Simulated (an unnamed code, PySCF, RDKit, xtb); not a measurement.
**C3H4MgO3: which of the isomers drawn lies lowest?**

A sample of isomers of C3H4MgO3 is drawn. Aim: find which of them has the lowest free energy at 298.15 K, then its properties. The sample is small against all isomers, and the most stable one of this formula need not be in it. One structure proposed beforehand is put among the starts (marked given), to see whether the search confirms or beats it.

The funnel: GFN2-xTB relaxations, single points with a density functional, relaxations at PBE0-D4/def2-SVP, harmonic vibrations (at GFN2-xTB), and a last energy at a higher level. All values are calculated.

1 further run of the same task is left out (set aside as unsound or not needed).

## 1. Possible bonding patterns

Isomers were drawn by moving bonds and hydrogen atoms under normal valences; this is a sample, not all of them. O–O, O–halogen and N–halogen bonds and N–N–N chains are not drawn. That gives 1 candidate.

```tsv
label	SMILES	spin
c632	[OH][Mg-]1[O]C=CC=[O+]1	singlet
```

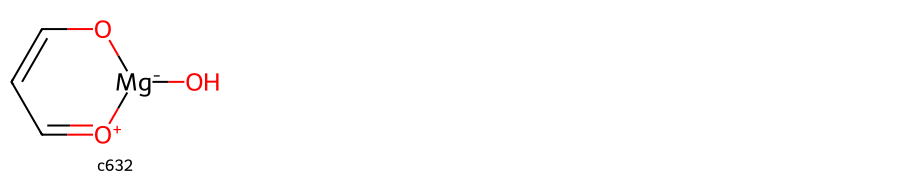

Structural formulas of the candidates.

Candidates are built by distance geometry, with a force field where one applies, in up to four conformers (letters a to d). 5 more come from a given structure, shaken or with two atoms exchanged.

## 2. First filter: tight binding

All 7 starts are relaxed the same way. One of them, c466 (given structure shaken), in full:

File start.xyz:

```xyz
11
c466
C      0.844284     1.346980     0.942347
C     -0.002833     1.398848    -0.468403
C     -0.463884     0.511711    -1.459940
Mg    -0.170986    -1.059816     0.505384
O     -0.150924    -3.654559     1.145181
O      0.823542    -0.151746     1.337564
O     -1.141869    -0.277631    -1.259124
H     -0.889453    -3.410287     0.847596
H      1.182757     1.722306     1.037923
H      0.493514     2.300718    -0.375958
H     -0.547799     1.879506    -2.637264
```

Run with:

```
$ xtb start.xyz --gfn 2 --opt --uhf 2
```

The log of the run, shortened:

```text
* xtb version 6.7.1
[...]
          :  # basis functions                  38          :
[...]
          :  # electrons                        36          :
[...]
          :  Hamiltonian                  GFN2-xTB          :
[...]
          :  net charge                          0          :
          :  unpaired electrons                  2          :
[...]
   *** convergence criteria satisfied after 34 iterations ***
[...]
   *** GEOMETRY OPTIMIZATION CONVERGED AFTER 29 ITERATIONS ***
[...]
   *** convergence criteria satisfied after 3 iterations ***
[...]
         ::                     SUMMARY                     ::
         :::::::::::::::::::::::::::::::::::::::::::::::::::::
         :: total energy             -21.146261138775 Eh    ::
         :: gradient norm              0.000938386886 Eh/a0 ::
         :: HOMO-LUMO gap              0.932549727218 eV    ::
         ::.................................................::
         :: SCC energy               -21.335124375748 Eh    ::
         :: -> isotropic ES            0.154041759625 Eh    ::
         :: -> anisotropic ES          0.002214848852 Eh    ::
         :: -> anisotropic XC          0.003318309428 Eh    ::
         :: -> dispersion             -0.006691319930 Eh    ::
         :: repulsion energy           0.188863236974 Eh    ::
         :: add. restraining           0.000000000000 Eh    ::
         :: total charge               0.000000000000 e     ::
         :::::::::::::::::::::::::::::::::::::::::::::::::::::
[...]
        19        1.0000           -0.3069588              -8.3528 (HOMO)
        20                         -0.2726882              -7.4202 (LUMO)
[...]
     #   Z          covCN         q      C6AA      α(0)
     1   6 C        2.999     0.133    25.086     8.216
     2   6 C        2.896    -0.071    29.768     8.946
     3   6 C        3.017     0.134    25.058     8.211
     4  12 Mg       2.578     0.394   106.991    24.116
     5   8 O        1.506    -0.542    23.948     6.599
     6   8 O        1.552    -0.275    18.648     5.826
     7   8 O        1.554    -0.292    18.934     5.871
     8   1 H        0.811     0.295     0.734     1.345
     9   1 H        0.923     0.081     1.973     2.197
    10   1 H        0.926     0.069     2.095     2.263
    11   1 H        0.923     0.075     2.035     2.231
[...]
     #   Z sym  total        # sym  WBO       # sym  WBO       # sym  WBO
 ---------------------------------------------------------------------------
     1   6 C    3.873 --     6 O    1.456     2 C    1.282     9 H    0.870
     2   6 C    3.868 --     1 C    1.282     3 C    1.267    10 H    0.962
                             6 O    0.125     7 O    0.116
     3   6 C    3.870 --     7 O    1.455     2 C    1.267    11 H    0.877
                             4 Mg   0.105
     4  12 Mg   2.339 --     5 O    0.973     6 O    0.555     7 O    0.543
                             3 C    0.105
     5   8 O    2.087 --     4 Mg   0.973     8 H    0.885
     6   8 O    2.350 --     1 C    1.456     4 Mg   0.555     2 C    0.125
     7   8 O    2.337 --     3 C    1.455     4 Mg   0.543     2 C    0.116
     8   1 H    0.912 --     5 O    0.885
     9   1 H    0.983 --     1 C    0.870
    10   1 H    0.995 --     2 C    0.962
[...]
molecular dipole:
                 x           y           z       tot (Debye)
 q only:       -0.028       1.180      -0.499
   full:        0.145       1.497      -0.777       4.302
molecular quadrupole (traceless):
[...]
          | TOTAL ENERGY              -21.146261138775 Eh   |
          | GRADIENT NORM               0.000938386886 Eh/α |
          | HOMO-LUMO GAP               0.932549727218 eV   |
           -------------------------------------------------
[...]
```

## 3. The minima found

7 of the 7 relaxations converged; 1 ended on a minimum already found. 6 distinct structures remain:

```tsv
label	start	SMILES after	spin	energy (kcal/mol)
c758	altered	[OH][Mg]1[O][CH][CH][CH][O]1 ‡	singlet	0.0
c632b	drawn	[OH][Mg]1[O][CH][CH][CH][O]1 ‡	singlet	1.3
c995	altered	[OH][C]1[O][CH][CH][MgH][O]1 ‡	singlet	28.5
c482	altered	[OH][Mg]1[O][C][CH2][CH][O]1 ‡	singlet	36.4
c466	altered	[OH][Mg]1[O][CH][CH][CH][O]1 ‡	triplet	68.2
c435	altered	[OH][Mg]1[O][CH][CH][C][OH]1 ‡	triplet	90.3
```

‡ marks the bonded skeleton alone, with all bonds drawn single: no Lewis structure was assigned that passes a check against the bond lengths.

GFN2-xTB has no spin polarisation, so it can't rank spin states and is rough for open shells.

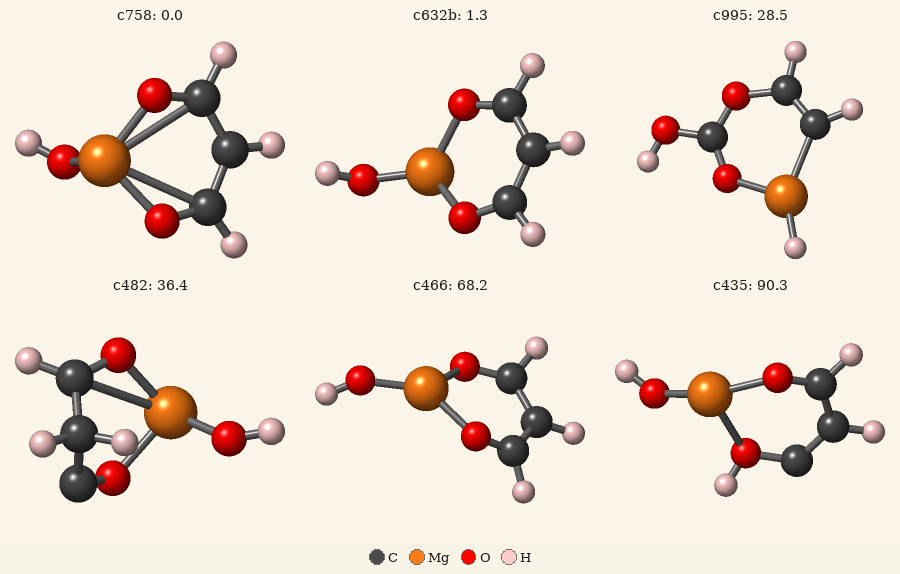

The 6 lowest minima that did not fall apart, with their GFN2-xTB energies in kcal/mol.

## 4. Screening with a density functional

A choice of the minima (the low ones first, few conformers of a pattern, up to a cap) and the lowest that fell apart get a single point at r2SCAN-D4/def2-SVP on the tight-binding geometry, and one at HF/STO-3G for comparison. The lowest singlets are also tried as triplets at the same geometry (label ending in t). The first, c632b:

File input.yaml:

```yaml
crystal:
  periodic: [false, false, false]
  atoms:
    - {symbol: C, position_ang: [0.394369, -0.205499, -1.584441]}
    - {symbol: C, position_ang: [-0.429188, -1.314672, -1.445847]}
    - {symbol: C, position_ang: [-1.690829, -1.265088, -0.866725]}
    - {symbol: Mg, position_ang: [-1.566027, 1.415245, -0.720783]}
    - {symbol: O, position_ang: [-2.044745, 2.855991, 0.070375]}
    - {symbol: O, position_ang: [0.156932, 0.968607, -1.219405]}
    - {symbol: O, position_ang: [-2.267815, -0.263890, -0.385276]}
    - {symbol: H, position_ang: [-1.884023, 3.238468, 0.924331]}
    - {symbol: H, position_ang: [1.376514, -0.373861, -2.059954]}
    - {symbol: H, position_ang: [-0.066792, -2.267637, -1.798887]}
    - {symbol: H, position_ang: [-2.247451, -2.217266, -0.811963]}
basis:
  gaussian:
    orbitals: def2-SVP
hamiltonian:
  xc: r2scan
  dispersion: d4
scf:
  lower_state_search: off
output: {orbitals: {seedname: orbitals}}
```

Run with:

```
$ dft run input.yaml --threads 2 --pin off --max-ram 5220MiB --events-out events.jsonl --progress --plain --runs-dir runs
```

The log of the run, shortened:

```text
Warning: RAYON_NUM_THREADS=2 ignored (pool sized by the plan → 2); use --threads N
Functional definition: r2SCAN
  name "r2SCAN"
[...]
1314 factors; their error is unknown
[...]
mean field -14749.80375200 eV, -542.0452901100 hartree, gradient 2.0e-6 eV, S^2 0.000000; 0 other end points of the search recorded, 0 dependent functions left out
reference -14749.80376892 eV, -542.0452907319 hartree; 29, 29 occupied and 93, 93 virtual orbitals, 1314 factors
Total energy: -14749.86724805 eV, -542.0476235466 hartree
Checks for a lower state left out: stability, starts, cluster_reference, orbital_swaps, neighbouring_geometries, increment
```

It took 2.4 s on 2 threads of Intel Xeon Platinum 8488C (Sapphire Rapids), shared host.

Relative energies in kcal/mol, each column from its lowest structure that stays in one piece:

```tsv
label	SMILES	spin	GFN2-xTB	HF/STO-3G	r2SCAN-D4/def2-SVP
c632b	[OH][Mg]1[O][CH][CH][CH][O]1 ‡	singlet	1.3	0.0	0.0
c758	[OH][Mg]1[O][CH][CH][CH][O]1 ‡	singlet	0.0	8.2	6.6
c995	[OH][C]1[O][CH][CH][MgH][O]1 ‡	singlet	28.5	53.1	63.5
c482	[OH][Mg]1[O][C][CH2][CH][O]1 ‡	singlet	36.4	73.9	65.5
c632bt	[OH][Mg]1[O][CH][CH][CH][O]1 ‡	triplet	–	–	71.5
c758t	[OH][Mg]1[O][CH][CH][CH][O]1 ‡	triplet	–	–	78.2
c995t	[OH][C]1[O][CH][CH][MgH][O]1 ‡	triplet	–	–	158.3
```

‡ marks the bonded skeleton alone, with all bonds drawn single: no Lewis structure was assigned that passes a check against the bond lengths.

## 5. Relaxing the best candidates

3 candidates are relaxed at PBE0-D4/def2-SVP (chosen among the lowest in one piece). The first, c632b:

File input.yaml:

```yaml
crystal:
  periodic: [false, false, false]
  atoms:
    - symbol: C
      position_ang: [0.394369, -0.205499, -1.584441]
    - symbol: C
      position_ang: [-0.429188, -1.314672, -1.445847]
    - symbol: C
      position_ang: [-1.690829, -1.265088, -0.866725]
    - symbol: Mg
      position_ang: [-1.566027, 1.415245, -0.720783]
    - symbol: O
      position_ang: [-2.044745, 2.855991, 0.070375]
    - symbol: O
      position_ang: [0.156932, 0.968607, -1.219405]
    - symbol: O
      position_ang: [-2.267815, -0.263890, -0.385276]
    - symbol: H
      position_ang: [-1.884023, 3.238468, 0.924331]
    - symbol: H
      position_ang: [1.376514, -0.373861, -2.059954]
    - symbol: H
      position_ang: [-0.066792, -2.267637, -1.798887]
    - symbol: H
      position_ang: [-2.247451, -2.217266, -0.811963]
basis:
  gaussian: {orbitals: def2-SVP}
hamiltonian: {xc: pbe0, dispersion: d4}
scf: {lower_state_search: "off"}
relax: {f_tol: 0.006}
```

Run with:

```
$ dft run input.yaml --threads 2 --pin off --max-ram 5220MiB --events-out events.jsonl --progress --plain --runs-dir runs
```

The log of the run, shortened:

```text
Warning: RAYON_NUM_THREADS=2 ignored (pool sized by the plan → 2); use --threads N
[...]
Functional definition: PBE0
  name "PBE0"
[...]
1294 factors; integrals over basis functions are off by at most 3.2e-4 eV
[...]
mean field -14742.19636049 eV, -541.7657236283 hartree, gradient 7.3e-6 eV, S^2 0.000000; 0 other end points of the search recorded, 0 dependent functions left out
[...]
reference -14742.19640044 eV, -541.7657250964 hartree; 29, 29 occupied and 93, 93 virtual orbitals, 1294 factors
relax step   1: F+E_penalty+E_count = -14742.40827647 eV  Δ(F+E_penalty+E_count) = +0.000e0 eV  max|allowed force component| = 1.772e0 eV/Å  Δτ_max = 0.0000 Å  (16 SCF iters, accepted)
[...]
relax step   4: F+E_penalty+E_count = -14742.92637094 eV  Δ(F+E_penalty+E_count) = +2.971e-2 eV  max|allowed force component| = 8.616e-1 eV/Å  Δτ_max = 0.1009 Å  (22 SCF iters, rejected (line search))
[...]
Atom 2 at    -1.671671    -1.382523    -0.936522 Å, force     0.000423    -0.001948    -0.000683 eV/Å
Atom 3 at    -1.499073     1.428998    -0.274094 Å, force    -0.001505     0.001792     0.001142 eV/Å
Atom 4 at    -2.163416     2.933996     0.433524 Å, force     0.000475    -0.001216    -0.000448 eV/Å
Atom 5 at     0.147584     0.879601    -1.184506 Å, force     0.001980    -0.001506    -0.000878 eV/Å
Atom 6 at    -2.233186    -0.380756    -0.411863 Å, force     0.000616    -0.000439    -0.000045 eV/Å
Atom 7 at    -1.983934     3.856225     0.596140 Å, force    -0.000183     0.000291    -0.000130 eV/Å
Atom 8 at     1.404108    -0.400897    -2.105395 Å, force    -0.000830     0.000027     0.000364 eV/Å
Atom 9 at    -0.040806    -2.348423    -1.947909 Å, force    -0.000314     0.000205     0.000333 eV/Å
Atom 10 at    -2.243812    -2.331068    -0.921220 Å, force     0.000345     0.001217     0.000062 eV/Å
Dipole moment:     0.391849    -0.492491    -0.311712 e Å
Checks for a lower state left out: stability, starts, cluster_reference, orbital_swaps, neighbouring_geometries, increment
```

Wall time 50 s (2 threads of Intel Xeon Platinum 8488C (Sapphire Rapids), shared host).

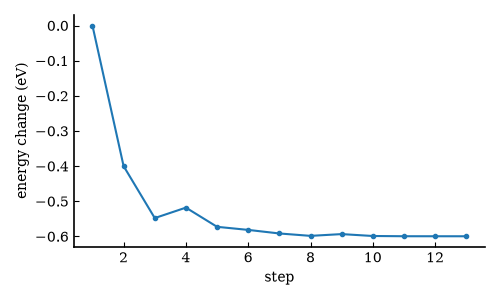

Energy along the run, all evaluated steps.

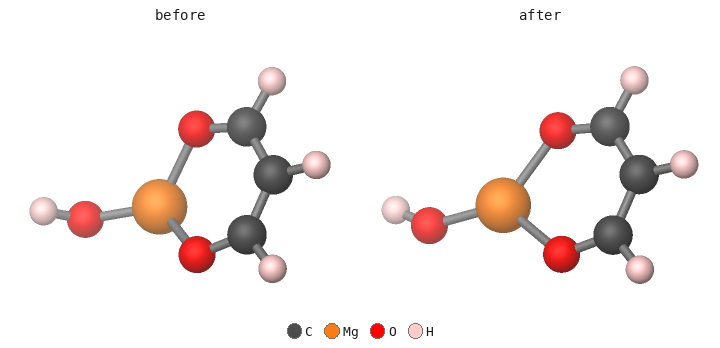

Before and after, at one scale.

After the run. Bond lengths: C1–C2 1.401 Å, C2–C3 1.401 Å, Mg4–O5 1.791 Å, C1–O6 1.263 Å, Mg4–O6 1.960 Å, C3–O7 1.263 Å, Mg4–O7 1.958 Å, O5–H8 0.954 Å, C1–H9 1.108 Å, C2–H10 1.091 Å, C3–H11 1.108 Å. Some angles: C1–C2–C3 122.8°, C2–C1–O6 126.4°, C2–C3–O7 126.4°, O5–Mg4–O6 136.9°, O5–Mg4–O7 131.7°, O6–Mg4–O7 91.3°, C1–O6–Mg4 126.5°, C3–O7–Mg4 126.6°, C1–C2–H10 118.6°, C3–C2–H10 118.6°.

## 6. Ranking at PBE0-D4/def2-SVP

```tsv
label	spin	r2SCAN-D4/def2-SVP (kcal/mol)	PBE0-D4/def2-SVP, relaxed (kcal/mol)	time	note
c758	singlet	6.6	0.0	61 s	same minimum as c632b
c632b	singlet	0.0	0.0	50 s	
c995	singlet	63.5	70.2	34 s
```

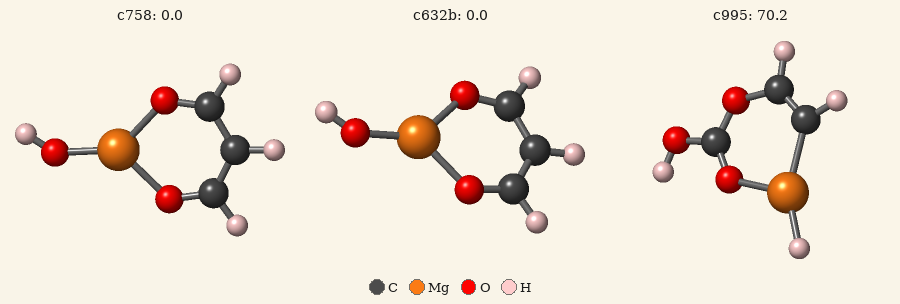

The relaxed structures, with energies at PBE0-D4/def2-SVP in kcal/mol.

## 7. Are they minima? Harmonic frequencies

The lowest few in one piece go on as finalists. In this search the thermal terms come from GFN2-xTB at its own nearest minimum. The first, c632b:

File start.xyz:

```xyz
11
c632b
C      0.418478    -0.276864    -1.615076
C     -0.403327    -1.407890    -1.531655
C     -1.671671    -1.382523    -0.936522
Mg    -1.499073     1.428998    -0.274094
O     -2.163416     2.933996     0.433524
O      0.147584     0.879601    -1.184506
O     -2.233186    -0.380756    -0.411863
H     -1.983934     3.856225     0.596140
H      1.404108    -0.400897    -2.105395
H     -0.040806    -2.348423    -1.947909
H     -2.243812    -2.331068    -0.921220
```

Run with:

```
$ xtb start.xyz --gfn 2 --ohess tight
```

The log of the run, shortened:

```text
* xtb version 6.7.1
[...]
          :  # basis functions                  38          :
[...]
          :  # electrons                        36          :
[...]
          :  Hamiltonian                  GFN2-xTB          :
[...]
          :  net charge                          0          :
          :  unpaired electrons                  0          :
[...]
   *** convergence criteria satisfied after 17 iterations ***
[...]
   *** GEOMETRY OPTIMIZATION CONVERGED AFTER 8 ITERATIONS ***
[...]
   *** convergence criteria satisfied after 3 iterations ***
[...]
         ::                     SUMMARY                     ::
         :::::::::::::::::::::::::::::::::::::::::::::::::::::
         :: total energy             -21.253534041002 Eh    ::
         :: gradient norm              0.000454235900 Eh/a0 ::
         :: HOMO-LUMO gap              3.029955822338 eV    ::
         ::.................................................::
         :: SCC energy               -21.455114543393 Eh    ::
         :: -> isotropic ES            0.160594112153 Eh    ::
         :: -> anisotropic ES          0.003188967070 Eh    ::
         :: -> anisotropic XC          0.003484893792 Eh    ::
         :: -> dispersion             -0.006822051115 Eh    ::
         :: repulsion energy           0.201580502391 Eh    ::
         :: add. restraining           0.000000000000 Eh    ::
         :: total charge              -0.000000000000 e     ::
         :::::::::::::::::::::::::::::::::::::::::::::::::::::
[...]
        18        2.0000           -0.4119634             -11.2101 (HOMO)
        19                         -0.3006145              -8.1801 (LUMO)
[...]
molecular dipole:
                 x           y           z       tot (Debye)
 q only:        0.587      -0.610      -0.434
   full:        0.897      -0.988      -0.679       3.806
molecular quadrupole (traceless):
[...]
          | TOTAL ENERGY              -21.253534041007 Eh   |
          | TOTAL ENTHALPY            -21.178779734589 Eh   |
          | TOTAL FREE ENERGY         -21.220562631349 Eh   |
          | GRADIENT NORM               0.000454368396 Eh/α |
[...]
```

## 8. Zero-point energy and free-energy terms

As xtb prints them, at 298.15 K, with its own treatment of low modes:

```tsv
label	SMILES	spin	lowest mode (cm⁻¹)	zero-point (kcal/mol)	G − E (kcal/mol)
c632b	[OH][Mg]1[O][CH][CH][CH][O]1 ‡	singlet	32i	41.2	20.7
c995	[OH][C]1[O][CH][CH][MgH][O]1 ‡	singlet	29	38.8	18.1
```

‡ marks the bonded skeleton alone, with all bonds drawn single: no Lewis structure was assigned that passes a check against the bond lengths.

c632b keeps an imaginary mode, a small one that points to a nearly free motion; the harmonic terms are rough for it.

## 9. Last filter: a higher level

Single points at CCSD(T)/def2-SVP + MP2/def2-TZVPP - MP2/def2-SVP on the refined geometries decide the order.

c632b, CCSD(T)/def2-SVP:

File input.yaml:

```yaml
crystal:
  periodic: [false, false, false]
  atoms:
    - symbol: C
      position_ang: [0.418478, -0.276864, -1.615076]
    - symbol: C
      position_ang: [-0.403327, -1.407890, -1.531655]
    - symbol: C
      position_ang: [-1.671671, -1.382523, -0.936522]
    - symbol: Mg
      position_ang: [-1.499073, 1.428998, -0.274094]
    - symbol: O
      position_ang: [-2.163416, 2.933996, 0.433524]
    - symbol: O
      position_ang: [0.147584, 0.879601, -1.184506]
    - symbol: O
      position_ang: [-2.233186, -0.380756, -0.411863]
    - symbol: H
      position_ang: [-1.983934, 3.856225, 0.596140]
    - symbol: H
      position_ang: [1.404108, -0.400897, -2.105395]
    - symbol: H
      position_ang: [-0.040806, -2.348423, -1.947909]
    - symbol: H
      position_ang: [-2.243812, -2.331068, -0.921220]
basis:
  gaussian:
    orbitals: def2-SVP
correlation:
  method: ccsd_t
  frozen_orbitals: {Mg: 1, H: 0, O: 1, C: 1}
```

Run with:

```
$ dft run input.yaml --threads 2 --pin off --max-ram 5220MiB --events-out events.jsonl --progress --plain --runs-dir runs
```

The log of the run, shortened:

```text
Warning: RAYON_NUM_THREADS=2 ignored (pool sized by the plan → 2); use --threads N
Functional definition: HF
  name "HF"
[...]
1183 factors; integrals over basis functions are off by at most 1.2e-3 eV
[...]
mean field -14692.06977305 eV, -539.9236055169 hartree, gradient 1.8e-6 eV, S^2 0.000000; 0 other end points of the search recorded, 0 dependent functions left out
7 core orbitals not correlated: weight in the atoms' cores, before any rotation towards them, 1.000 or more for the frozen orbitals, at most 0.000 for the correlated occupied ones
reference -14692.06977305 eV, -539.9236055169 hartree; 22, 22 occupied and 93, 93 virtual orbitals, 1183 factors
second order -26.40736663 eV of doubles, -0.00000000 eV of singles
cycle   1  -26.27844647 eV  change    1.3e-1 eV  update   1.5e-1
[...]
cycle  11  -27.20000462 eV  change    3.4e-5 eV  update   9.3e-6
perturbative correction -0.87858803 eV, -0.0322875145 hartree
Total energy: -14720.14836569 eV, -540.9554747642 hartree
```

Run time: 37 s. Hardware: 2 threads of Intel Xeon Platinum 8488C (Sapphire Rapids), shared host; peak memory 0.87 GiB.

## 10. c632b at MP2/def2-TZVPP

File input.yaml:

```yaml
crystal:
  periodic: [false, false, false]
  atoms:
    - {symbol: C, position_ang: [0.418478, -0.276864, -1.615076]}
    - {symbol: C, position_ang: [-0.403327, -1.407890, -1.531655]}
    - {symbol: C, position_ang: [-1.671671, -1.382523, -0.936522]}
    - {symbol: Mg, position_ang: [-1.499073, 1.428998, -0.274094]}
    - {symbol: O, position_ang: [-2.163416, 2.933996, 0.433524]}
    - {symbol: O, position_ang: [0.147584, 0.879601, -1.184506]}
    - {symbol: O, position_ang: [-2.233186, -0.380756, -0.411863]}
    - {symbol: H, position_ang: [-1.983934, 3.856225, 0.596140]}
    - {symbol: H, position_ang: [1.404108, -0.400897, -2.105395]}
    - {symbol: H, position_ang: [-0.040806, -2.348423, -1.947909]}
    - {symbol: H, position_ang: [-2.243812, -2.331068, -0.921220]}
basis:
  gaussian:
    orbitals: def2-TZVPP
total_charge: 0
magnetization:
  spin_polarized: false
  initial_magnetization: 0
correlation:
  method: mp2
  frozen_orbitals: {Mg: 1, H: 0, O: 1, C: 1}
```

Run with:

```
$ dft run input.yaml --threads 2 --pin off --max-ram 5220MiB --events-out events.jsonl --progress --plain --runs-dir runs
```

The log of the run:

```text
Warning: RAYON_NUM_THREADS=2 ignored (pool sized by the plan → 2); use --threads N
[... 2 set-up lines as earlier in the session ...]
  exchange = exact_x
  correlation = 0
1788 factors; integrals over basis functions are off by at most 8.6e-4 eV
mean field evaluation 1: about -14697.6643 eV, gradient 6.1e1 eV
mean field evaluation 2: about -14697.9497 eV, gradient 6.1e1 eV
mean field evaluation 4: about -14704.8426 eV, gradient 4.9e0 eV
mean field evaluation 8: about -14704.9409 eV, gradient 3.7e-1 eV
mean field evaluation 16: about -14704.9420 eV, gradient 1.5e-6 eV
mean field -14704.94201573 eV, -540.3966517106 hartree, gradient 1.5e-6 eV, S^2 0.000000; 0 other end points of the search recorded, 0 dependent functions left out
7 core orbitals not correlated: weight in the atoms' cores, before any rotation towards them, 1.000 or more for the frozen orbitals, at most 0.000 for the correlated occupied ones
reference -14704.94201573 eV, -540.3966517106 hartree; 22, 22 occupied and 245, 245 virtual orbitals, 1788 factors
second order -37.30712518 eV of doubles, -0.00000000 eV of singles
Total energy: -14742.24914091 eV, -541.7676632732 hartree
```

It took 13 s on 2 threads of Intel Xeon Platinum 8488C (Sapphire Rapids), shared host; peak memory 0.76 GiB.

(Continued in part 2 of 2.)
